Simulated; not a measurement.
System: KGdSe2, space group R-3m (No. 166), 4 atoms in the cell, NaFeO2 type.

```yaml
crystal:
  lattice:
    - [2.13381, 1.23195, 7.74654]
    - [-2.13381, 1.23195, 7.74654]
    - [0.00000, -2.46391, 7.74654]
  atoms:
    - { symbol: K, position: [0.50000, 0.50000, 0.50000] }
    - { symbol: Gd, position: [0.00000, 0.00000, 0.00000] }
    - { symbol: Se, position: [0.26670, 0.26670, 0.26670] }
    - { symbol: Se, position: [0.73330, 0.73330, 0.73330] }
```

Computed with an electronic-structure code: DFT PBE+U, scalar-relativistic, plane waves, PAW, Ueff = 6 eV on Gd f, spin-polarised, 4×4×4 k mesh, 420 eV cutoff.

How will the Gd f shell be filled?

Counting eigenvalues over 0.6 as filled, Gd has 7 filled f states (f⁷), 7 up and 0 down; the eigenvalues sum to 7.0.

The structure was built from a prototype or by substitution, so it need not be a known phase. The atoms aren't at rest in this cell (largest force 0.3 eV/Å), so the relaxed material can differ. The k mesh is coarse for this system. Spin-orbit coupling is left out, which matters for Gd. Open shells can settle in several states, and this one need not be the lowest.

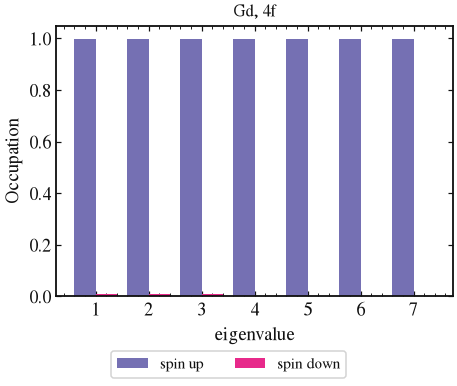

Eigenvalues of the local occupation matrix of the f shell (Löwdin-orthogonalised atomic projectors).

Time and hardware: the PBE+U single point behind this (4 atoms in its input) took 9.9 s (wall time) on 2 threads of Arm Neoverse V2, with a peak memory of 0.53 GiB. Launch command: `dft run input.yaml --threads 2 --pin off --max-ram 2662MiB --backend cpu --events-out ev --progress --plain --runs-dir out`. The host was shared, so the time is rough. The program was a development build.
